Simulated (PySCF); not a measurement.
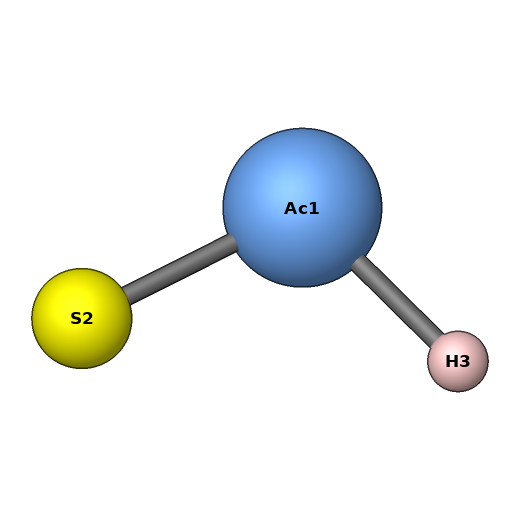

The questions are on Mulliken charges. The species is neutral and a spin singlet. Computed geometry: PBE0/RSC97/def2-TZVP with core potentials optimisation. Properties computed with RKS-based PBE0, Ac Stuttgart RSC 1997 with ECP60, S def2-TZVP, H def2-TZVP; scalar-relativistic core potentials; density fitting (PySCF 2.14.0).

List the Mulliken charges.

```csv
atom,value (e)
Ac1,0.66
S2,−0.47
H3,−0.18
```

Mulliken values depend strongly on the basis set and can even reverse the polarity of a bond. The search tried a few shapes and spins; others may lie lower.

Timing: the PySCF run behind this (3 atoms in its input) took 44 s (wall time) on 4 threads (processor not recorded).
